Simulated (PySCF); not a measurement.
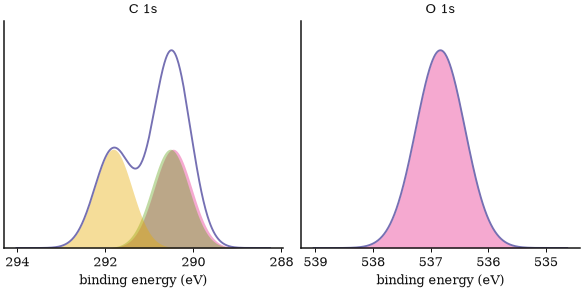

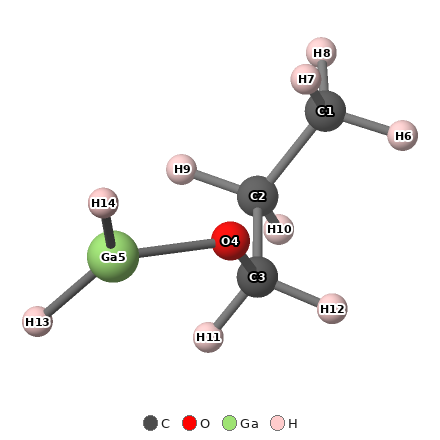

Simulated XPS of C₃H₉GaO, SMILES CCC[O][GaH2], singlet. Vertical core-electron binding energies by ΔSCF (B3LYP, pcX-2 on the ionised atom, pcseg-1 elsewhere, spin-free X2C; PySCF 2.14.0, at a PBE0-D3(BJ)/def2-SVP geometry (no frequency check)), gas phase, against the vacuum level. One atom of each kind was ionised; within a panel, areas follow the number of like atoms, each panel is scaled alone, Gaussians of 1.0 eV full width. Only the regions named are shown. Lines closer than the width merge in the curve.

Which atoms give which peak?

```tsv
level	atoms	binding energy (eV)
C 1s	C3	291.8
C 1s	C2	290.5
C 1s	C1	290.5
O 1s	O4	536.8
```

How large is the chemical shift across the C 1s region?

1.4 eV, from C1 at 290.5 eV to C3 at 291.8 eV.

Note: one conformer of a flexible molecule.

Time and hardware: the PySCF run behind this (14 atoms in its input) needed 37 s on one thread of Arm Neoverse V1, with a peak memory of 0.65 GiB. The host was shared with other jobs, which can slow a run.
